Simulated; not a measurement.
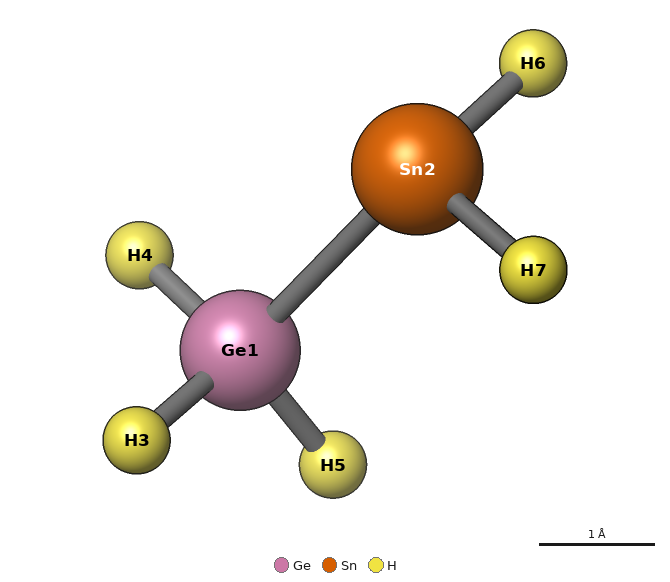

State: neutral, doublet. The computed structure is the end point of a PBE0-D4/def2-TZVP optimisation.

**Describe the coordination of atom 1.**

Ge1 has 4 neighbours (Sn2 at 2.61, H3 at 1.54, H4 at 1.54, H5 at 1.54 Å); the arrangement is tetrahedral.

**Describe the coordination of atom 2.**

Sn2 has 3 neighbours (Ge1 at 2.61, H6 at 1.72, H7 at 1.72 Å); the arrangement is trigonal pyramidal.

Run time: the PBE0-D4/def2-TZVP relaxation behind this (7 atoms in its input) took 23 s of wall time on 2 threads of AMD EPYC 7R13. The host was shared with other jobs. The program was a development build.
